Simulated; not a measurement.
## GeCl2 (model cell, started as fluorite): following an unstable mode

Aim: this structure of GeCl2 (model cell, started as fluorite) is to be tested for unstable modes, and one is followed downhill.

Calculated with an electronic-structure code; DFT PBEsol, scalar-relativistic, plane waves, PAW.

The structure was built from a prototype and need not be the compound's stable phase.

**1. The structure**

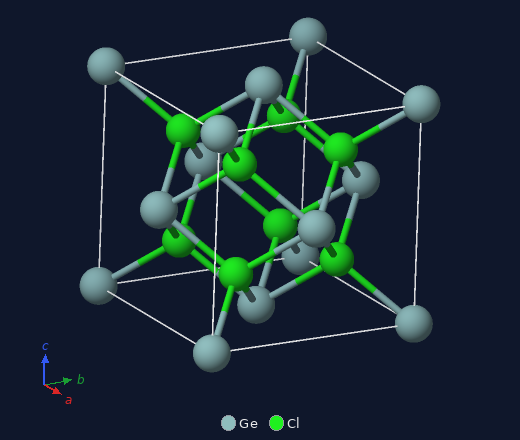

The cell as given, slightly off an axis (germanium teal, chlorine green). This picture shows the conventional cell, with its axes. Some periodic images of atoms are drawn too.

**2. Response at finite wavevector**

The cell comes from relaxations at this level that are not shown. Stability and thermal properties need the whole zone. Linear response on a 4×4×4 q mesh gives force constants as far as a supercell of that size would, and the tensors from the zone-centre run are typed in so that the long-range dipole term is interpolated apart.

Input file input.yaml:

```yaml
crystal:
  lattice:
    - [0.0, 3.2449479433, 3.2449479433]
    - [3.2449479433, 0.0, 3.2449479433]
    - [3.2449479433, 3.2449479433, 0.0]
  atoms:
    - { symbol: Ge, position: [0.0, 0.0, 0.0] }
    - { symbol: Cl, position: [0.25, 0.25, 0.25] }
    - { symbol: Cl, position: [0.75, 0.75, 0.75] }
kpoints:
  mp_grid: { grid: [8, 8, 8] }
hamiltonian:
  xc: pbesol
scf:
  occupations: { method: fixed }
output:
  eigenvalues: true
phonons:
  method: dfpt
  qmesh: [4, 4, 4]
  temperatures: { t_max: 1000, t_step: 50 }
  qpath:
    path:
      - [[0.0, 0.0, 0.0], [0.5, 0.0, 0.5], [0.625, 0.25, 0.625]]
      - [[0.375, 0.375, 0.75], [0.0, 0.0, 0.0], [0.5, 0.5, 0.5], [0.5, 0.25, 0.75], [0.5, 0.0, 0.5]]
    npoints: 10
  non_analytic_term:
    high_frequency_dielectric_tensor: [[6.1697, 0.0, 0.0], [0.0, 6.1697, 0.0], [0.0, 0.0, 6.1697]]
    born_effective_charges:
      - { species: Ge, tensor: [[4.0617, 0.0, 0.0], [0.0, 4.0617, 0.0], [0.0, 0.0, 4.0617]] }
      - { species: Cl, tensor: [[-2.0309, 0.0, 0.0], [0.0, -2.0309, 0.0], [0.0, 0.0, -2.0309]] }
      - { species: Cl, tensor: [[-2.0309, 0.0, 0.0], [0.0, -2.0309, 0.0], [0.0, 0.0, -2.0309]] }
    source: "zone-centre run at this cell"
```

Started as:

```bash
dft run input.yaml --threads 4 --pin off --max-ram 7168MiB --backend cpu --events-out ev --progress --plain --runs-dir out
```

Numbers of over 12 decimals in the logs are rounded to 6 here.

The log of the run:

```text
Warning: phonons: the dynamical matrix that this run interpolates holds no multipole term above the dipole-dipole one, and a site of this crystal is no centre of inversion, so its interpolated transverse optical and acoustic branches and sound speeds can stay off near Gamma, and the density of states and the thermodynamics with them. What a run solves at a wave vector of phonons.qpoints, Gamma apart, where the deck admits one, is free of this, and under fd what a larger phonons.supercell samples
Engine: dft, aarch64-unknown-linux-gnu
Pseudopotentials: kind: paw
Pseudopotential: Ge, paw, valence charge 14, recommended cutoff 420 eV (normal), Ge.paw
Pseudopotential: Cl, paw, valence charge 7, recommended cutoff 420 eV (normal), Cl.paw
Functional definition: PBEsol
  exchange = pbesol_x
  correlation = pbesol_c
Crystal: 3 atoms, lattice volume = 68.337 Å³
Basis set: ecut = 420 eV, 1363 PW (Γ), exchange–correlation on 64×64×64 points (8 copies of the dense FFT grid, shifted against one another)
Bands: 18, of which v1, the nominal top of the filled ones, is band 14 counted from 1 (13 counted from 0)
Symmetry: 48 space group operations
k-points: 29 of 512
Non-local potential: Ge, projectors of the file, l = 0: 2, l = 1: 2, l = 2: 3, l = 3: 1
Non-local potential: Cl, projectors of the file, l = 0: 2, l = 1: 2, l = 2: 2
PAW form: soft (Blöchl's): semilocal exchange-correlation on the pseudo side does not see the compensation charge
PAW frozen core: Ge, regenerated for the run's functional, and the local potential with it (the file was generated under x = pbe(κ = 0.804, μ = 0.219515), c = pbe(β = 0.066725))
PAW frozen core: Cl, regenerated for the run's functional, and the local potential with it (the file was generated under x = pbe(κ = 0.804, μ = 0.219515), c = pbe(β = 0.066725))
PAW one-centre angular grid: Ge, 590 points (default); XC on 64 Gauss nodes
PAW one-centre angular grid: Cl, 110 points (default); XC on 64 Gauss nodes
Initial density: superposition of atomic densities (neutral atoms: chi_scale 0, normalization atom), corrected by the library's trained network
Initial wavefunctions: pseudopotential atomic-orbital guess
Functional: x = pbesol(κ = 0.804, μ = 0.123457), c = pbesol(β = 0.046)
SCF iter   1: F=—  HF=-6377.050437 eV  |F-HF|=—  |Δ(HF+E_count)|=         —  Δρ=4.15e-3  dr2=1.77e-2  ethr=1.77e-3  ⟨swp⟩=4.2  Hψ=2157  notcnv=0  defer=30
preconditioner: auto → none  [insulator: Δε(μ)=2.343 eV  Ē_g=17.037 eV  n_scr=14 (ndim 8)  ℏωp=23.8 eV  f_vac=0.084  ε∞_Penn≈2.9]
SCF iter   2: F=—  HF=-6377.044680 eV  |F-HF|=—  |Δ(HF+E_count)|=   5.76e-3  Δρ=1.39e-3  dr2=1.40e-3  ethr=6.32e-5  ⟨swp⟩=2.2  Hψ=1064  notcnv=0  defer=51
SCF iter   3: F=—  HF=-6377.044473 eV  |F-HF|=—  |Δ(HF+E_count)|=   2.06e-4  Δρ=6.43e-4  dr2=1.56e-4  ethr=4.99e-6  ⟨swp⟩=3.0  Hψ=992  notcnv=0  defer=52
SCF iter   4: F=—  HF=-6377.044615 eV  |F-HF|=—  |Δ(HF+E_count)|=   1.41e-4  Δρ=1.67e-4  dr2=1.13e-5  ethr=5.57e-7  ⟨swp⟩=2.2  Hψ=777  notcnv=0  defer=36
SCF iter   5: F=—  HF=-6377.044627 eV  |F-HF|=—  |Δ(HF+E_count)|=   1.19e-5  Δρ=1.99e-5  dr2=1.35e-7  ethr=4.03e-8  ⟨swp⟩=2.0  Hψ=911  notcnv=0  defer=22
SCF iter   6: F=—  HF=-6377.044625 eV  |F-HF|=—  |Δ(HF+E_count)|=   1.39e-6  Δρ=3.33e-6  dr2=5.13e-9  ethr=4.83e-10  ⟨swp⟩=2.1  Hψ=774  notcnv=0
SCF iter   7: F=—  HF=-6377.044625 eV  |F-HF|=—  |Δ(HF+E_count)|=   4.81e-8  Δρ=2.65e-7  dr2=6.11e-11  ethr=1.83e-11  ⟨swp⟩=2.1  Hψ=931  notcnv=0
SCF iter   8: F=-6377.044625 eV  HF=-6377.044625 eV  |F-HF|=3.64e-12  |Δ(HF+E_count)|=  6.67e-10  Δρ=2.87e-8  dr2=6.65e-13  ethr=1.00e-12  ⟨swp⟩=9.2  Hψ=3124  notcnv=0
SCF 1 converged in 8 iterations: F = -6377.044625 eV  dr2 = 6.65e-13
  Residual-converged pass: ⟨swp⟩=1.1  Hψ=641  notcnv=0  max |occ|·‖R‖ = 6.9e-9 eV (tolerance 1.0e-8 eV)  dr2=6.65e-13  dr2_onsite=9.24e-14  max |Δocc| = 0.0e0
  greatest PAW one-centre occupation: 0.998 electrons in one spin orbital (limit 2), on the Ge atom at site 0 (counted from 0), in its partial waves of l = 2
NSCF: frozen V_eff on 29 k-points
NSCF: frozen V_eff on 59 k-points
DFPT response loops at q = (0, 0, 0) (fractional): preconditioner auto → none (the input reference at scf.mixing.eps_inf says where Resta's filter doesn't serve); β = 0.50; Broyden in place of MSR1
NSCF: frozen V_eff on 576 k-points
DFPT response loops at q = (0, 0, 0.25) (fractional): preconditioner auto → Resta (q_TF=auto, 2.351 Å⁻¹)  ε∞=5.0 (no band partly filled); β = 1.00, the filter's whole step (`scf.mixing.beta` (0.50) is not read by the response loops at its default; to damp them type it under 1.00, their step now; it binds the ground state too); Broyden in place of MSR1
NSCF: frozen V_eff on 300 k-points
DFPT response loops at q = (0, 0, -0.5) (fractional): mixed as the last ones told, above
NSCF: frozen V_eff on 328 k-points
DFPT response loops at q = (0, 0.25, 0.25) (fractional): preconditioner auto → none (the input reference at scf.mixing.eps_inf says where Resta's filter doesn't serve); β = 0.50; Broyden in place of MSR1
NSCF: frozen V_eff on 1024 k-points
DFPT response loops at q = (0, 0.25, -0.5) (fractional): preconditioner auto → Resta (q_TF=auto, 2.351 Å⁻¹)  ε∞=5.0 (no band partly filled); β = 1.00, the filter's whole step (`scf.mixing.beta` (0.50) is not read by the response loops at its default; to damp them type it under 1.00, their step now; it binds the ground state too); Broyden in place of MSR1
NSCF: frozen V_eff on 576 k-points
DFPT response loops at q = (0, 0.25, -0.25) (fractional): mixed as the last ones told, above
NSCF: frozen V_eff on 190 k-points
DFPT response loops at q = (0, -0.5, -0.5) (fractional): mixed as the last ones told, above
NSCF: frozen V_eff on 328 k-points
DFPT response loops at q = (0.25, -0.5, -0.25) (fractional): mixed as the last ones told, above
SCF converged after 8 iterations
Free energy (F): -6377.044625 eV
Harris-Foulkes:  -6377.044625 eV  (|F-HF|=3.64e-12)
Internal energy: -6377.044625 eV  (E = F + TS)
E sigma→0 (E₀):  -6377.044625 eV
Fermi energy:    4.340526 eV
--- Per-component energies (eV) ---
  E_band       = -213.437679
  E_kinetic    = 428.962926
  E_local      = -3035.208397  (includes V_loc(G=0)·N_el)
  E_nonlocal   = 470.652644
  E_hartree    = 1259.978126
  E_xc         = -285.711164
  E_vxc        = -305.593107  (∫ρ·V_xc dr)
  E_paw        = -3254.170509  (= ΣΔE_a)
  E_vpaw       = -292.208457  (= ΣTr[D̂ρ^β])
  E_aug_tail   = 0.000428  (compensation charges beyond the density's cutoff)
  E_ewald      = -1962.623480
  E_core_change = 1.074800  (= ΣΔE_core)
  E_smearing   = -0.000000  (= −TS)
  E_closure    = 0.000000  (closes the sum)
  Σ components = -6377.044625   (vs F -6377.044625, Δ=0.00e0)
--- Band table (eV; the first three rows and the last of 29) ---
  k-point 0: bands = [... 10 lower, 1.4563, 2.7795, 2.7795, 2.7795, 7.0216, 7.0216, 7.0216, 12.2606]
  k-point 1: bands = [... 10 lower, 1.4375, 2.6941, 2.6941, 3.2715, 7.1423, 7.2034, 7.2034, 12.5207]
  k-point 2: bands = [... 10 lower, 1.4080, 2.4796, 2.4796, 3.9132, 7.6927, 7.6927, 7.7331, 13.1713]
  k-point 28: bands = [... 10 lower, 1.5718, 3.5171, 3.8201, 3.9084, 8.7548, 8.7548, 8.8533, 12.2713]
--- Phonons (Γ-DFPT): 2 representative perturbations + reference (Σ response iterations 7) ---
  ASR residual: 3.256e-5 → 0.000e0 eV/Å²; symmetrization residual: 2.572e-6 eV/Å²
  ASR residual per site (eV/Å²): 1.89e-5 3.26e-5 3.26e-5
  Γ frequencies (cm⁻¹): -57.92 -57.92 -57.92 0.00 0.00 0.00 197.67 197.67 197.67
--- Phonons (arbitrary-q DFPT): 8 irreducible q on the 4×4×4 mesh ---
  q = [0.0000, 0.0000, 0.0000] (star 1, of the zone-centre solve; hermiticity 1.94e-6, symmetrization 5.32e-12): -57.92 -57.92 -57.92 -0.00 0.00 0.00 197.67 197.67 197.67
  q = [0.0000, 0.0000, 0.2500] (star 8, 2 solved perturbations on 288 of 512 k-point pairs; hermiticity 7.99e-7, symmetrization 5.76e-12): -62.03 -62.03 70.59 70.59 79.02 172.61 184.74 184.74 209.42
  q = [0.0000, 0.0000, -0.5000] (star 4, 2 solved perturbations on 150 of 512 k-point pairs; hermiticity 3.78e-6, symmetrization 3.74e-6): -72.19 -72.19 87.67 112.24 112.24 162.66 164.90 164.90 187.15
  q = [0.0000, 0.2500, 0.2500] (star 6, 4 solved perturbations in 528 linear systems a pass and spin channel, the states on 164 of 512 k-point pairs; hermiticity 6.01e-7, symmetrization 7.70e-13): -78.61 -78.61 28.10 28.10 123.14 143.31 185.60 185.60 228.26
  q = [0.0000, 0.2500, -0.5000] (star 24, 4 solved perturbations in 1600 linear systems a pass and spin channel, the states on 512 of 512 k-point pairs; hermiticity 7.22e-7, symmetrization 9.62e-9): -76.22 -61.80 59.74 85.81 88.00 138.94 165.74 173.72 220.80
  q = [0.0000, 0.2500, -0.2500] (star 12, 4 solved perturbations in 904 linear systems a pass and spin channel, the states on 288 of 512 k-point pairs; hermiticity 1.45e-6, symmetrization 4.57e-12): -76.36 -64.39 47.07 106.29 126.93 133.96 153.04 182.15 213.28
  q = [0.0000, -0.5000, -0.5000] (star 3, 4 solved perturbations in 308 linear systems a pass and spin channel, the states on 95 of 512 k-point pairs; hermiticity 7.66e-7, symmetrization 2.10e-8): -78.33 -78.33 -61.04 44.55 44.55 166.22 167.35 167.35 233.70
  q = [0.2500, -0.5000, -0.2500] (star 6, 4 solved perturbations in 502 linear systems a pass and spin channel, the states on 164 of 512 k-point pairs; hermiticity 2.13e-6, symmetrization 1.59e-6): -73.39 -37.36 19.91 87.68 87.68 137.01 137.01 180.51 227.68
  sum rule: each row above includes the acoustic sum rule's correction from the zone centre's row sums; it moved no ω² by more than (0.50 cm⁻¹)²
  mesh force constants: q→R imaginary residual 9.32e-18; ASR residual 3.256e-5 → 0.000e0 eV/Å²; symmetrization residual 3.109e-15 eV/Å²
  interpolated dispersion: 63 rows × 9 modes
  density of states and harmonic sums: on the 20×20×20 q-mesh, interpolated from the force constants of a 4×4×4 supercell (with the dipole–dipole term of supplied tensors)
  largest difference from the sums on the solved wave vectors: F 1.41e-2 eV, S 1.89e-5 and C_V 4.75e-6 eV/K
  zero-point energy: 0.057841 eV/cell   skipped modes (ω ≤ 0): 534, of them read as no rigid motion or as one in doubt: 531 (2.054e0 modes/cell left out, lowest -82.60 cm⁻¹)   left out of the sums: 2.28e-1 of the cell's modes: C_V's classical limit lies that fraction below 3 k_B per atom; for a crystal, a wire or a layer, F and S can be off by more, and a phonons.interpolated_qmesh denser along its periods is the remedy for the sampling
```

Wall time 2.1 min (4 threads of Arm Neoverse V2, shared host); peak memory 1.6 GiB; 8.1 min of CPU time.

The column dr2 measures how far the density is from self-consistency, as an energy; F and HF (Harris–Foulkes) agree once it is small.

This step gave:

```yaml
gap_on_the_k_mesh: 2.408 eV
volume_per_atom: 22.78 Å³
sum_rule_residual_before_enforcement: 3.26e-5 eV/Å²
lowest_frequency_on_the_path: -82.60 cm⁻¹
point_group: m-3m
highest_frequency_on_the_path_or_at_a_solved_wavevector: 233.7 cm⁻¹
highest_optical_mode_at_the_zone_centre_no_lo_to_term: 197.7 cm⁻¹
lowest_optical_zone_centre_mode: -57.92 cm⁻¹
lowest_mode_on_the_q_mesh_acoustic_modes_at_gamma_apart: -78.61 cm⁻¹
```

Frequencies (cm⁻¹) solved at each irreducible wavevector; negative means imaginary. Frequencies by wavevector, by row:

```
q in reciprocal lattice units  star  mode 1  mode 2  mode 3  mode 4  mode 5  mode 6  mode 7  mode 8  mode 9
                        0 0 0     1   -57.9   -57.9   -57.9       0       0       0   197.7   197.7   197.7
                     0 0 0.25     8     -62     -62    70.6    70.6      79   172.6   184.7   184.7   209.4
                     0 0 -0.5     4   -72.2   -72.2    87.7   112.2   112.2   162.7   164.9   164.9   187.2
                  0 0.25 0.25     6   -78.6   -78.6    28.1    28.1   123.1   143.3   185.6   185.6   228.3
                  0 0.25 -0.5    24   -76.2   -61.8    59.7    85.8      88   138.9   165.7   173.7   220.8
                 0 0.25 -0.25    12   -76.4   -64.4    47.1   106.3   126.9     134     153   182.2   213.3
                  0 -0.5 -0.5     3   -78.3   -78.3     -61    44.5    44.5   166.2   167.3   167.3   233.7
              0.25 -0.5 -0.25     6   -73.4   -37.4    19.9    87.7    87.7     137     137   180.5   227.7
```

Interpolated from a 4×4×4 q mesh, with the LO-TO term (at Γ the limit along the path; where Γ stands inside the path, tables give the limit on arrival). Phonon branches along the path, in cm⁻¹:

```
    point  branch 1  branch 2  branch 3  branch 4  branch 5  branch 6  branch 7  branch 8  branch 9
        Γ       -58       -58         0         0         0       198       198       198       224
        X       -78       -78       -61        45        45       166       167       167       234
        U       -74       -52        39        48        97       140       157       172       228
jump to K       -74       -52        39        48        97       140       157       172       228
        Γ       -58       -58         0         0         0       198       198       198       224
        L       -72       -72        88       112       112       163       165       165       187
        W       -73       -37        20        88        88       137       137       180       228
        X       -78       -78       -61        45        45       166       167       167       234
```

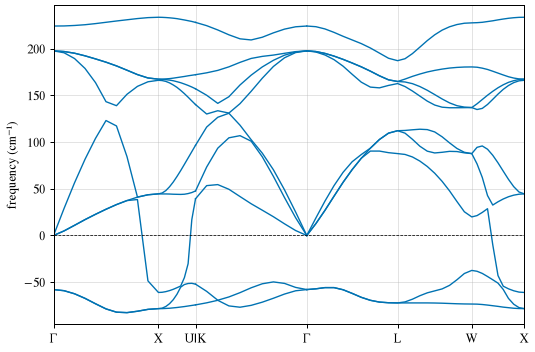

Phonon branches along the path.

Symmetry leaves 8 wavevectors to solve. The lowest mode among them, the acoustic zeros apart, lies at q = (0, 0.25, 0.25) and is imaginary, 78.6i cm⁻¹, so the energy falls along it. Between them the interpolated path dips to 83i cm⁻¹.

**3. The mode frozen in, largest atomic shift 0 Å**

The mode followed lies at q = (0, -0.5, -0.5) with frequency 78.3i cm⁻¹ and is 2-fold degenerate, one of the unstable modes though not the softest. At small amplitude the distorted cell has space group no. 59 by a symmetry search on the positions. The undistorted cell that holds it gives the zero of energy on the same k mesh.

System of this step: GeCl2 (model cell, started as fluorite). The structure is cubic, space group Fm-3m (No. 225). The conventional cell has a = 6.490 Å, b = 6.490 Å, c = 6.490 Å, α = 90.00°, β = 90.00°, γ = 90.00°. Ge has 8 Cl at 2.81 Å nearest. Cl has 4 Ge at 2.81 Å nearest. Farther neighbours and most contacts between anions are not listed.

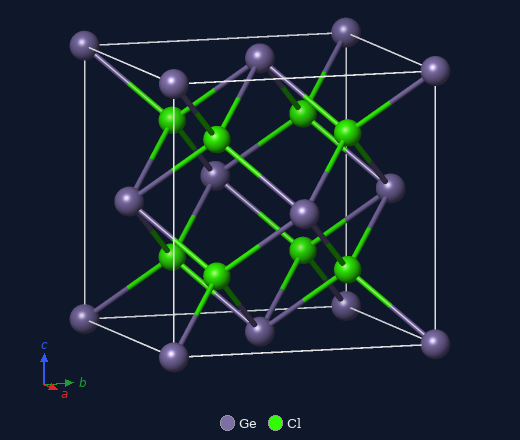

The cell of this step (germanium purple, chlorine green). Some periodic images of atoms are drawn too.

Input file input.yaml:

```yaml
crystal:
  lattice:
    - [0.0, -3.2449479433, -3.2449479433]
    - [0.0, 3.2449479433, -3.2449479433]
    - [6.4898958866, 0.0, 0.0]
  atoms:
    - { symbol: Ge, position: [0.5, 0.5, 0.5] }
    - { symbol: Ge, position: [0.0, 0.0, 0.0] }
    - { symbol: Cl, position: [0.0, 0.5, 0.75] }
    - { symbol: Cl, position: [0.5, 0.0, 0.25] }
    - { symbol: Cl, position: [0.0, 0.5, 0.25] }
    - { symbol: Cl, position: [0.5, 0.0, 0.75] }
kpoints:
  mp_grid: { grid: [6, 6, 4] }
hamiltonian:
  xc: pbesol
scf:
  occupations: { method: gaussian, width: 0.02 }
output:
  forces: true
  stress: true
  eigenvalues: true
```

The log of the run:

```text
[...]
Crystal: 6 atoms, lattice volume = 136.673 Å³
Basis set: ecut = 420 eV, 2701 PW (Γ), exchange–correlation on 64×64×90 points (8 copies of the dense FFT grid, shifted against one another)
Bands: 34, of which v1, the nominal top of the filled ones, is band 28 counted from 1 (27 counted from 0)
Symmetry: 32 space group operations
[...]
k-points: 30 of 144
[...]
k-point 0: bands = [... 24 lower, 2.9595, 3.6861, 3.6861, 4.0560, 7.0216, 7.0216, 7.0216, 7.2044, ... 2 higher]
  k-point 1: bands = [... 24 lower, 3.0069, 3.5726, 3.5726, 3.5846, 6.8453, 7.0001, 7.4238, 7.4238, ... 2 higher]
  k-point 2: bands = [... 24 lower, 3.2936, 3.2936, 3.2936, 3.2936, 6.7488, 6.7488, 8.3735, 8.3735, ... 2 higher]
  k-point 29: bands = [... 24 lower, 3.8203, 3.8203, 3.9086, 3.9086, 8.7548, 8.7548, 8.7548, 8.7548, ... 2 higher]
[key lines of the parts left out:]
SCF converged after 7 iterations
Free energy (F): -12754.088857 eV
Fermi energy:    5.544773 eV
P = ⅓ Tr σ = -0.0070 GPa (-0.070 kbar)
```

Run time: 1.6 s. Hardware: 4 threads; peak memory 0.47 GiB.

Numbers from this step:

| Property | Result |
| --- | --- |
| pressure | -0.007050 GPa |
| energy from the undistorted cell | 0 meV/atom |

At this level the gap is 2.41 eV on the k-mesh of the self-consistent run, which can miss the band edges.

**4. The mode frozen in, largest atomic shift 0.32 Å**

The atoms are moved along the unstable eigenvector, the largest shift by 0.32 Å, with the cell fixed.

input.yaml, the sections that differ from step 3:

```yaml
crystal:
  lattice:
    - [0.0, -3.2449479433, -3.2449479433]
    - [0.0, 3.2449479433, -3.2449479433]
    - [6.4898958866, 0.0, 0.0]
  atoms:
    - { symbol: Ge, position: [0.4302687828, 0.5, 0.5] }
    - { symbol: Ge, position: [0.0697312172, 0.0, 0.0] }
    - { symbol: Cl, position: [0.0138791402, 0.5, 0.75] }
    - { symbol: Cl, position: [0.4861208598, 0.0, 0.25] }
    - { symbol: Cl, position: [0.0138791402, 0.5, 0.25] }
    - { symbol: Cl, position: [0.4861208598, 0.0, 0.75] }
# kpoints, hamiltonian, scf, output: as in step 3
```

The log of the run:

```text
[...]
Crystal: 6 atoms, lattice volume = 136.673 Å³
Basis set: ecut = 420 eV, 2701 PW (Γ), exchange–correlation on 64×64×90 points (8 copies of the dense FFT grid, shifted against one another)
Bands: 34, of which v1, the nominal top of the filled ones, is band 28 counted from 1 (27 counted from 0)
Symmetry: 8 space group operations
[...]
k-points: 48 of 144
[...]
k-point 0: bands = [... 24 lower, 3.2440, 3.6491, 3.6576, 3.8851, 6.7888, 7.3134, 7.4775, 7.7020, ... 1 higher]
  k-point 1: bands = [... 24 lower, 3.1950, 3.4349, 3.5073, 3.5470, 7.2258, 7.2945, 7.4544, 7.7593, ... 1 higher]
  k-point 2: bands = [... 24 lower, 3.1588, 3.1588, 3.2974, 3.2974, 7.1989, 7.1989, 8.2606, 8.2606, ... 1 higher]
  k-point 47: bands = [... 24 lower, 3.7476, 3.7476, 3.8178, 3.8178, 8.4693, 8.4693, 9.2365, 9.2365, ... 1 higher]
[key lines of the parts left out:]
SCF converged after 7 iterations
Free energy (F): -12754.181587 eV
Fermi energy:    5.576512 eV
P = ⅓ Tr σ = 1.9583 GPa (19.583 kbar)
```

Run time: 2.6 s. Hardware: 4 threads; peak memory 0.53 GiB.

Numbers from this step:

```
pressure                         : 1.958 GPa
gap on the k-mesh                : 2.398 eV
energy from the undistorted cell : -15.46 meV/atom
```

The energy, extrapolated to zero smearing, is -15.46 meV/atom against the undistorted cell.

The run ends at a pressure of 1.96 GPa, with forces up to 0.17 eV/Å.

[end of part 1 of 3]

[Logs are printed without paths, hosts, clocks, repeated set-up lines and the standing remarks that a program may print on its own settings, such as how far it seeks lower states.]

[Hosts, paths, dates, database ids (printed as entryN), source tags and the programs' standing remarks are cut or masked in the printed files.]
